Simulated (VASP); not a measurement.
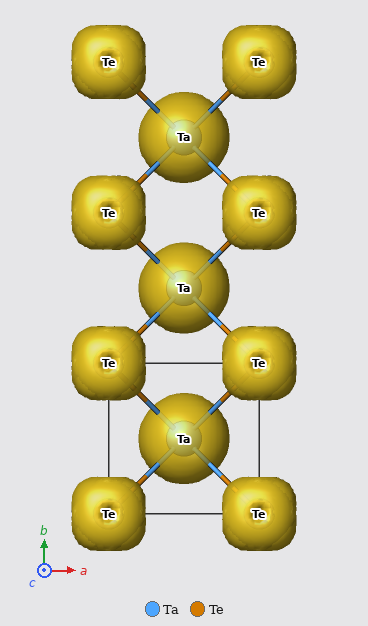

Figure. TaTe. Isosurface of the valence electron density at 0.5 e/Å³ (yellow), seen along the c axis. Sticks mark near contacts.

Space group Pm-3m; a generated structure, not necessarily the stable one; computed pressure about −5 GPa in this cell.

The calculation used VASP Kohn-Sham DFT of a periodic cell, PBEsol, VASP PAW PBE potentials, recommended in VASP 6.6.1.

The density is the valence pseudo-density of a PAW calculation; it isn't the true density close to the nuclei.

```
Ta Te
1.0
     3.42009    0.00000    0.00000
     0.00000    3.42009    0.00000
     0.00000    0.00000    3.42009
Ta Te
1 1
Direct
  0.50000 0.50000 0.50000
  0.00000 0.00000 0.00000
```

Question: Which contacts does the surface bridge?

Answer: At this value the density breaks into separate islands; it holds about 50 % of the electrons treated as valence. It bridges none of the near contacts. It is pinched off along the shortest Ta–Te (2.96 Å) contacts. On the grid the lowest density along these lines, outside the cores, is 0.28 e/Å³ (Ta–Te, 2.96 Å).

Run time: the VASP run behind this (2 atoms in its input) took 11 s of wall time on one MPI rank of Intel Xeon Platinum 8559C (Emerald Rapids). The command was `mpirun -np 1 vasp_std > vasp.out`. The host was shared with other jobs, which can slow a run.
